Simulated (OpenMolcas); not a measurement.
## Single-point calculation of MgH (part 2 of 2)

Continued. System: MgH, multiplicity 2. Method: CASPT2/pcseg-0 (OpenMolcas 26.06). A bond length was changed on purpose from its optimised value. The run did not end well.

Geometry of the input (Å):
```
Mg -1.1140  0.3658  -0.5786
H  0.7427  -0.2438  0.3857
```

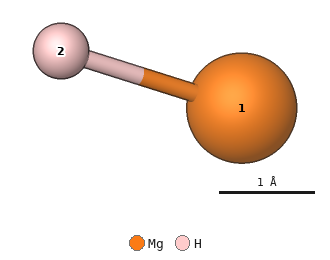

*The structure as given in the input (ball-and-stick view, seen at a tilt; atoms are numbered from 1 in the order of the input). Sticks mark near contacts.*

## The program's output, continued
```
       92   1    6    1  -199.87361835    4.38E-05* -2.42E-01*   3   5 1  2.10E-04*  0.23  -0.50    LS   YES    0:00:00
       93   1    5    1  -199.87364015   -2.18E-05* -2.10E-01*   3   5 1  1.95E-04*  0.23   2.50    LS   YES    0:00:00
       94   1    6    1  -199.87366212   -2.20E-05* -4.41E-01*   3   5 1  1.74E-04*  0.23   2.50    QN   YES    0:00:00
       95   1    6    1  -199.87361835    4.38E-05* -2.42E-01*   3   5 1  2.10E-04*  0.23  -0.50    LS   YES    0:00:00
       96   1    5    1  -199.87364015   -2.18E-05* -2.10E-01*   3   5 1  1.95E-04*  0.23   2.50    LS   YES    0:00:00
       97   1    6    1  -199.87366212   -2.20E-05* -4.41E-01*   3   5 1  1.74E-04*  0.23   2.50    QN   YES    0:00:00
       98   1    6    1  -199.87361835    4.38E-05* -2.42E-01*   3   5 1  2.10E-04*  0.23  -0.50    LS   YES    0:00:00
       99   1    5    1  -199.87364015   -2.18E-05* -2.10E-01*   3   5 1  1.95E-04*  0.23   2.50    LS   YES    0:00:00
      100   1    6    1  -199.87366212   -2.20E-05* -4.41E-01*   3   5 1  1.74E-04*  0.23   2.50    QN   YES    0:00:00
      101   1    6    1  -199.87361835    4.38E-05* -2.42E-01*   3   5 1  2.10E-04*  0.23  -0.50    LS   YES    0:00:00
      102   1    5    1  -199.87364015   -2.18E-05* -2.10E-01*   3   5 1  1.95E-04*  0.23   2.50    LS   YES    0:00:00
      103   1    6    1  -199.87366212   -2.20E-05* -4.41E-01*   3   5 1  1.74E-04*  0.23   2.50    QN   YES    0:00:00
      104   1    6    1  -199.87361835    4.38E-05* -2.42E-01*   3   5 1  2.10E-04*  0.23  -0.50    LS   YES    0:00:00
      105   1    5    1  -199.87364015   -2.18E-05* -2.10E-01*   3   5 1  1.95E-04*  0.23   2.50    LS   YES    0:00:00
      106   1    6    1  -199.87366212   -2.20E-05* -4.41E-01*   3   5 1  1.74E-04*  0.23   2.50    QN   YES    0:00:00
      107   1    6    1  -199.87361835    4.38E-05* -2.42E-01*   3   5 1  2.10E-04*  0.23  -0.50    LS   YES    0:00:00
      108   1    5    1  -199.87364015   -2.18E-05* -2.10E-01*   3   5 1  1.95E-04*  0.23   2.50    LS   YES    0:00:00
      109   1    6    1  -199.87366212   -2.20E-05* -4.41E-01*   3   5 1  1.74E-04*  0.23   2.50    QN   YES    0:00:00
      110   1    6    1  -199.87361835    4.38E-05* -2.42E-01*   3   5 1  2.10E-04*  0.23  -0.50    LS   YES    0:00:00
      111   1    5    1  -199.87364015   -2.18E-05* -2.10E-01*   3   5 1  1.95E-04*  0.23   2.50    LS   YES    0:00:00
      112   1    6    1  -199.87366212   -2.20E-05* -4.41E-01*   3   5 1  1.74E-04*  0.23   2.50    QN   YES    0:00:00
      113   1    6    1  -199.87361835    4.38E-05* -2.42E-01*   3   5 1  2.10E-04*  0.23  -0.50    LS   YES    0:00:00
      114   1    5    1  -199.87364015   -2.18E-05* -2.10E-01*   3   5 1  1.95E-04*  0.23   2.50    LS   YES    0:00:00
      115   1    6    1  -199.87366212   -2.20E-05* -4.41E-01*   3   5 1  1.74E-04*  0.23   2.50    QN   YES    0:00:00
      116   1    6    1  -199.87361835    4.38E-05* -2.42E-01*   3   5 1  2.10E-04*  0.23  -0.50    LS   YES    0:00:00
      117   1    5    1  -199.87364015   -2.18E-05* -2.10E-01*   3   5 1  1.95E-04*  0.23   2.50    LS   YES    0:00:00
      118   1    6    1  -199.87366212   -2.20E-05* -4.41E-01*   3   5 1  1.74E-04*  0.23   2.50    QN   YES    0:00:00
      119   1    6    1  -199.87361835    4.38E-05* -2.42E-01*   3   5 1  2.10E-04*  0.23  -0.50    LS   YES    0:00:00
      120   1    5    1  -199.87364015   -2.18E-05* -2.10E-01*   3   5 1  1.95E-04*  0.23   2.50    LS   YES    0:00:00
      121   1    6    1  -199.87366212   -2.20E-05* -4.41E-01*   3   5 1  1.74E-04*  0.23   2.50    QN   YES    0:00:00
      122   1    6    1  -199.87361835    4.38E-05* -2.42E-01*   3   5 1  2.10E-04*  0.23  -0.50    LS   YES    0:00:00
      123   1    5    1  -199.87364015   -2.18E-05* -2.10E-01*   3   5 1  1.95E-04*  0.23   2.50    LS   YES    0:00:00
      124   1    6    1  -199.87366212   -2.20E-05* -4.41E-01*   3   5 1  1.74E-04*  0.23   2.50    QN   YES    0:00:00
      125   1    6    1  -199.87361835    4.38E-05* -2.42E-01*   3   5 1  2.10E-04*  0.23  -0.50    LS   YES    0:00:00
      126   1    5    1  -199.87364015   -2.18E-05* -2.10E-01*   3   5 1  1.95E-04*  0.23   2.50    LS   YES    0:00:00
      127   1    6    1  -199.87366212   -2.20E-05* -4.41E-01*   3   5 1  1.74E-04*  0.23   2.50    QN   YES    0:00:00
      128   1    6    1  -199.87361835    4.38E-05* -2.42E-01*   3   5 1  2.10E-04*  0.23  -0.50    LS   YES    0:00:00
      129   1    5    1  -199.87364015   -2.18E-05* -2.10E-01*   3   5 1  1.95E-04*  0.23   2.50    LS   YES    0:00:00
      130   1    6    1  -199.87366212   -2.20E-05* -4.41E-01*   3   5 1  1.74E-04*  0.23   2.50    QN   YES    0:00:00
      131   1    6    1  -199.87361835    4.38E-05* -2.42E-01*   3   5 1  2.10E-04*  0.23  -0.50    LS   YES    0:00:00
      132   1    5    1  -199.87364015   -2.18E-05* -2.10E-01*   3   5 1  1.95E-04*  0.23   2.50    LS   YES    0:00:00
      133   1    6    1  -199.87366212   -2.20E-05* -4.41E-01*   3   5 1  1.74E-04*  0.23   2.50    QN   YES    0:00:00
      134   1    6    1  -199.87361835    4.38E-05* -2.42E-01*   3   5 1  2.10E-04*  0.23  -0.50    LS   YES    0:00:00
      135   1    5    1  -199.87364015   -2.18E-05* -2.10E-01*   3   5 1  1.95E-04*  0.23   2.50    LS   YES    0:00:00
      136   1    6    1  -199.87366212   -2.20E-05* -4.41E-01*   3   5 1  1.74E-04*  0.23   2.50    QN   YES    0:00:00
      137   1    6    1  -199.87361835    4.38E-05* -2.42E-01*   3   5 1  2.10E-04*  0.23  -0.50    LS   YES    0:00:00
      138   1    5    1  -199.87364015   -2.18E-05* -2.10E-01*   3   5 1  1.95E-04*  0.23   2.50    LS   YES    0:00:00
      139   1    6    1  -199.87366212   -2.20E-05* -4.41E-01*   3   5 1  1.74E-04*  0.23   2.50    QN   YES    0:00:00
      140   1    6    1  -199.87361835    4.38E-05* -2.42E-01*   3   5 1  2.10E-04*  0.23  -0.50    LS   YES    0:00:00
      141   1    5    1  -199.87364015   -2.18E-05* -2.10E-01*   3   5 1  1.95E-04*  0.23   2.50    LS   YES    0:00:00
      142   1    6    1  -199.87366212   -2.20E-05* -4.41E-01*   3   5 1  1.74E-04*  0.23   2.50    QN   YES    0:00:00
      143   1    6    1  -199.87361835    4.38E-05* -2.42E-01*   3   5 1  2.10E-04*  0.23  -0.50    LS   YES    0:00:00
      144   1    5    1  -199.87364015   -2.18E-05* -2.10E-01*   3   5 1  1.95E-04*  0.23   2.50    LS   YES    0:00:00
      145   1    6    1  -199.87366212   -2.20E-05* -4.41E-01*   3   5 1  1.74E-04*  0.23   2.50    QN   YES    0:00:00
      146   1    6    1  -199.87361835    4.38E-05* -2.42E-01*   3   5 1  2.10E-04*  0.23  -0.50    LS   YES    0:00:00
      147   1    5    1  -199.87364015   -2.18E-05* -2.10E-01*   3   5 1  1.95E-04*  0.23   2.50    LS   YES    0:00:00
      148   1    6    1  -199.87366212   -2.20E-05* -4.41E-01*   3   5 1  1.74E-04*  0.23   2.50    QN   YES    0:00:00
      149   1    6    1  -199.87361835    4.38E-05* -2.42E-01*   3   5 1  2.10E-04*  0.23  -0.50    LS   YES    0:00:00
      150   1    5    1  -199.87364015   -2.18E-05* -2.10E-01*   3   5 1  1.95E-04*  0.23   2.50    LS   YES    0:00:00
      151   1    6    1  -199.87366212   -2.20E-05* -4.41E-01*   3   5 1  1.74E-04*  0.23   2.50    QN   YES    0:00:00
      152   1    6    1  -199.87361835    4.38E-05* -2.42E-01*   3   5 1  2.10E-04*  0.23  -0.50    LS   YES    0:00:00
      153   1    5    1  -199.87364015   -2.18E-05* -2.10E-01*   3   5 1  1.95E-04*  0.23   2.50    LS   YES    0:00:00
      154   1    6    1  -199.87366212   -2.20E-05* -4.41E-01*   3   5 1  1.74E-04*  0.23   2.50    QN   YES    0:00:00
      155   1    6    1  -199.87361835    4.38E-05* -2.42E-01*   3   5 1  2.10E-04*  0.23  -0.50    LS   YES    0:00:00
      156   1    5    1  -199.87364015   -2.18E-05* -2.10E-01*   3   5 1  1.95E-04*  0.23   2.50    LS   YES    0:00:00
      157   1    6    1  -199.87366212   -2.20E-05* -4.41E-01*   3   5 1  1.74E-04*  0.23   2.50    QN   YES    0:00:00
      158   1    6    1  -199.87361835    4.38E-05* -2.42E-01*   3   5 1  2.10E-04*  0.23  -0.50    LS   YES    0:00:00
      159   1    5    1  -199.87364015   -2.18E-05* -2.10E-01*   3   5 1  1.95E-04*  0.23   2.50    LS   YES    0:00:00
      160   1    6    1  -199.87366212   -2.20E-05* -4.41E-01*   3   5 1  1.74E-04*  0.23   2.50    QN   YES    0:00:00
      161   1    6    1  -199.87361835    4.38E-05* -2.42E-01*   3   5 1  2.10E-04*  0.23  -0.50    LS   YES    0:00:00
      162   1    5    1  -199.87364015   -2.18E-05* -2.10E-01*   3   5 1  1.95E-04*  0.23   2.50    LS   YES    0:00:00
      163   1    6    1  -199.87366212   -2.20E-05* -4.41E-01*   3   5 1  1.74E-04*  0.23   2.50    QN   YES    0:00:00
      164   1    6    1  -199.87361835    4.38E-05* -2.42E-01*   3   5 1  2.10E-04*  0.23  -0.50    LS   YES    0:00:00
      165   1    5    1  -199.87364015   -2.18E-05* -2.10E-01*   3   5 1  1.95E-04*  0.23   2.50    LS   YES    0:00:00
      166   1    6    1  -199.87366212   -2.20E-05* -4.41E-01*   3   5 1  1.74E-04*  0.23   2.50    QN   YES    0:00:00
      167   1    6    1  -199.87361835    4.38E-05* -2.42E-01*   3   5 1  2.10E-04*  0.23  -0.50    LS   YES    0:00:00
      168   1    5    1  -199.87364015   -2.18E-05* -2.10E-01*   3   5 1  1.95E-04*  0.23   2.50    LS   YES    0:00:00
      169   1    6    1  -199.87366212   -2.20E-05* -4.41E-01*   3   5 1  1.74E-04*  0.23   2.50    QN   YES    0:00:00
      170   1    6    1  -199.87361835    4.38E-05* -2.42E-01*   3   5 1  2.10E-04*  0.23  -0.50    LS   YES    0:00:00
      171   1    5    1  -199.87364015   -2.18E-05* -2.10E-01*   3   5 1  1.95E-04*  0.23   2.50    LS   YES    0:00:00
      172   1    6    1  -199.87366212   -2.20E-05* -4.41E-01*   3   5 1  1.74E-04*  0.23   2.50    QN   YES    0:00:00
      173   1    6    1  -199.87361835    4.38E-05* -2.42E-01*   3   5 1  2.10E-04*  0.23  -0.50    LS   YES    0:00:00
      174   1    5    1  -199.87364015   -2.18E-05* -2.10E-01*   3   5 1  1.95E-04*  0.23   2.50    LS   YES    0:00:00
      175   1    6    1  -199.87366212   -2.20E-05* -4.41E-01*   3   5 1  1.74E-04*  0.23   2.50    QN   YES    0:00:00
      176   1    6    1  -199.87361835    4.38E-05* -2.42E-01*   3   5 1  2.10E-04*  0.23  -0.50    LS   YES    0:00:00
      177   1    5    1  -199.87364015   -2.18E-05* -2.10E-01*   3   5 1  1.95E-04*  0.23   2.50    LS   YES    0:00:00
      178   1    6    1  -199.87366212   -2.20E-05* -4.41E-01*   3   5 1  1.74E-04*  0.23   2.50    QN   YES    0:00:00
      179   1    6    1  -199.87361835    4.38E-05* -2.42E-01*   3   5 1  2.10E-04*  0.23  -0.50    LS   YES    0:00:00
      180   1    5    1  -199.87364015   -2.18E-05* -2.10E-01*   3   5 1  1.95E-04*  0.23   2.50    LS   YES    0:00:00
      181   1    6    1  -199.87366212   -2.20E-05* -4.41E-01*   3   5 1  1.74E-04*  0.23   2.50    QN   YES    0:00:00
      182   1    6    1  -199.87361835    4.38E-05* -2.42E-01*   3   5 1  2.10E-04*  0.23  -0.50    LS   YES    0:00:00
      183   1    5    1  -199.87364015   -2.18E-05* -2.10E-01*   3   5 1  1.95E-04*  0.23   2.50    LS   YES    0:00:00
      184   1    6    1  -199.87366212   -2.20E-05* -4.41E-01*   3   5 1  1.74E-04*  0.23   2.50    QN   YES    0:00:00
      185   1    6    1  -199.87361835    4.38E-05* -2.42E-01*   3   5 1  2.10E-04*  0.23  -0.50    LS   YES    0:00:00
      186   1    5    1  -199.87364015   -2.18E-05* -2.10E-01*   3   5 1  1.95E-04*  0.23   2.50    LS   YES    0:00:00
      187   1    6    1  -199.87366212   -2.20E-05* -4.41E-01*   3   5 1  1.74E-04*  0.23   2.50    QN   YES    0:00:00
      188   1    6    1  -199.87361835    4.38E-05* -2.42E-01*   3   5 1  2.10E-04*  0.23  -0.50    LS   YES    0:00:00
      189   1    5    1  -199.87364015   -2.18E-05* -2.10E-01*   3   5 1  1.95E-04*  0.23   2.50    LS   YES    0:00:00
      190   1    6    1  -199.87366212   -2.20E-05* -4.41E-01*   3   5 1  1.74E-04*  0.23   2.50    QN   YES    0:00:00
      191   1    6    1  -199.87361835    4.38E-05* -2.42E-01*   3   5 1  2.10E-04*  0.23  -0.50    LS   YES    0:00:00
      192   1    5    1  -199.87364015   -2.18E-05* -2.10E-01*   3   5 1  1.95E-04*  0.23   2.50    LS   YES    0:00:00
      193   1    6    1  -199.87366212   -2.20E-05* -4.41E-01*   3   5 1  1.74E-04*  0.23   2.50    QN   YES    0:00:00
      194   1    6    1  -199.87361835    4.38E-05* -2.42E-01*   3   5 1  2.10E-04*  0.23  -0.50    LS   YES    0:00:00
      195   1    5    1  -199.87364015   -2.18E-05* -2.10E-01*   3   5 1  1.95E-04*  0.23   2.50    LS   YES    0:00:00
      196   1    6    1  -199.87366212   -2.20E-05* -4.41E-01*   3   5 1  1.74E-04*  0.23   2.50    QN   YES    0:00:00
      197   1    6    1  -199.87361835    4.38E-05* -2.42E-01*   3   5 1  2.10E-04*  0.23  -0.50    LS   YES    0:00:00
      198   1    5    1  -199.87364015   -2.18E-05* -2.10E-01*   3   5 1  1.95E-04*  0.23   2.50    LS   YES    0:00:00
      199   1    6    1  -199.87366212   -2.20E-05* -4.41E-01*   3   5 1  1.74E-04*  0.23   2.50    QN   YES    0:00:00
      200   1    6    1  -199.87361835    4.38E-05* -2.42E-01*   3   5 1  2.10E-04*  0.23  -0.50    LS   YES    0:00:00
      No convergence after200 iterations
      201   1    6    1  -199.87364015   -2.18E-05* -2.42E-01*   3   5 1  1.95E-04*  0.23  -0.50    LS   YES    0:00:00

      ************************************************************************************************************************
                                                      Wave function printout:
                       occupation of active orbitals, and spin coupling of open shells (u,d: Spin up or down)
      ************************************************************************************************************************

      Note: transformation to natural orbitals
      has been made, which may change the order of the CSFs.

      printout of CI-coefficients larger than  0.05 for root  1
      energy=    -199.873640
      conf/sym  11111     Coeff  Weight
            30  20u20  -0.08633 0.00745
            38  02u20   0.97754 0.95558
            42  uud20  -0.15406 0.02373
            46  u0220   0.05822 0.00339
            74  0u022   0.06899 0.00476
            75  00u22   0.05546 0.00308

      Natural orbitals and occupation numbers for root  1
      sym 1:   0.045365   1.941474   0.996810   1.999934   0.016417

      ************************************************************************************************************************
      *                                                    Final results                                                     *
      ************************************************************************************************************************

++    Final optimization conditions:
      ------------------------------

      Average CI energy                            -199.87364015
      RASSCF energy for state  1                   -199.87364015
      Super-CI energy                                -0.00000290
      RASSCF energy change                           -0.00002180
      Max change in MO coefficients               2.408E-01
      Max non-diagonal density matrix element    -2.422E-01
      Maximum BLB matrix element                  1.955E-04
      (orbital pair   3,   5 in symmetry   1)
      Norm of electronic gradient            2.440E-04
--

      Final state energy(ies):
      ------------------------

::    RASSCF root number  1 Total energy:   -199.87364015
      Von Neumann Entropy (Root   1) =  0.72312

      Mulliken population analysis for root number:  1
      -----------------------------------------------

++    Molecular charges:
      ------------------

      Mulliken charges per centre
      ---------------------------

                MG1     H2
      Total   11.6857  1.3143

      N-E      0.3143 -0.3143

      Total electronic charge=   13.000000

      Total            charge=   -0.000000
--

      Expectation values of various properties for root number:  1
      -----------------------------------------------------------

++    Molecular properties:
      ---------------------

      Charge (e):
                      =   -0.0000
      Dipole Moment (debye):
      Origin of the operator (angstrom)=   -1.0392    0.3412   -0.5397
                   X= -2.3542E+00               Y=  7.7270E-01               Z= -1.2220E+00           Total=  2.7627E+00
      Quadrupole Moment (debye*angstrom):
      Origin of the operator (angstrom)=   -1.0392    0.3412   -0.5397
                  XX= -1.7451E+01              XY=  1.6742E+00              XZ= -2.6374E+00              YY= -1.2859E+01
                  YZ=  8.9330E-01              ZZ= -1.3731E+01
      In traceless form (debye*angstrom)
                  XX= -4.1558E+00              XY=  2.5114E+00              XZ= -3.9561E+00              YY=  2.7317E+00
                  YZ=  1.3399E+00              ZZ=  1.4240E+00
--

      Mulliken spin population analysis for root number:  1
      ---------------------------------------------------

++    Molecular charges:
      ------------------

      Mulliken spin population per centre
      ---------------------------

                MG1     H2
      Total    0.5886  0.4114

      Total electronic spin=    1.000000
--

      Average orbitals are written to the RASORB file
      Natural orbitals for root   1 are written to the RASORB.1 file
      Spin density orbitals for root   1 are written to the SPDORB.1 file

--- Stop Module: rasscf /rc=_RC_NOT_CONVERGED_ ---
--- Module rasscf spent 4 seconds ---

.#######################.
.# Convergence problem #.
.#######################.

    Timing: Wall=5.65 User=4.47 System=1.15
```

## Outcome

```tsv
quantity	value
outcome	not converged
basis functions	12
wall time	6 s
peak memory	0.37 GiB
```

## Diagnosis

The run did not converge. Its last values aren't those of a finished run.

Hardware: one thread of Arm Neoverse V1. The host was shared with other jobs.
